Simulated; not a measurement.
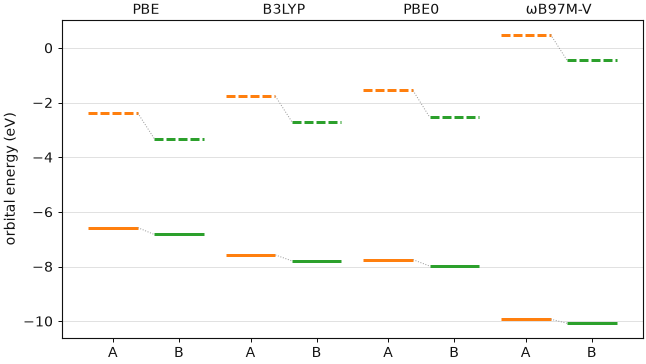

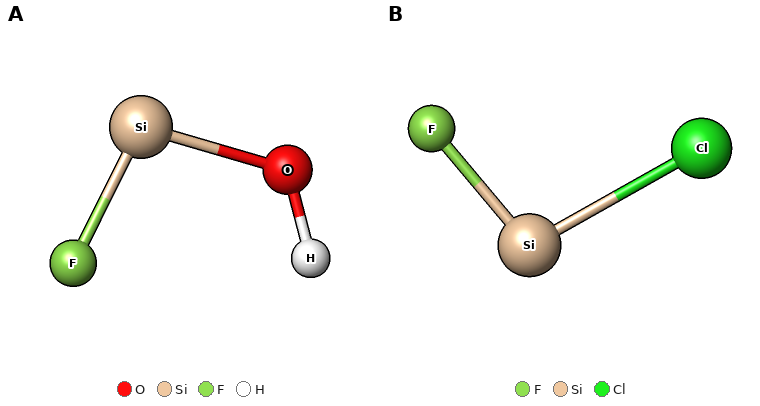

One change: A, SiHOF (SMILES O[Si]F), becomes B, SiClF (SMILES F[Si]Cl). OH on Si is replaced by Cl. HOMO (solid) and LUMO (dashed) computed in def2-TZVPP at PBE0-D4/def2-TZVP geometries, both minima by their frequencies, gas phase. Empty levels above zero depend strongly on the basis.

### What does the change do to HOMO and LUMO?

PBE: the HOMO falls by 0.25 eV, the LUMO falls by 0.94 eV, and the separation goes from 4.19 to 3.51 eV. B3LYP: the HOMO falls by 0.22 eV, the LUMO falls by 0.94 eV, and the separation goes from 5.81 to 5.09 eV. PBE0: the HOMO falls by 0.23 eV, the LUMO falls by 0.97 eV, and the separation goes from 6.19 to 5.46 eV. ωB97M-V: the HOMO falls by 0.15 eV, the LUMO falls by 0.94 eV, and the separation goes from 10.41 to 9.62 eV.

### Do the functionals agree on the effect?

They agree on the direction for both levels; the HOMO shift lies between −0.25 and −0.15 eV and the LUMO shift between −0.97 and −0.94 eV, while the separations themselves differ by up to 6.2 eV between functionals.
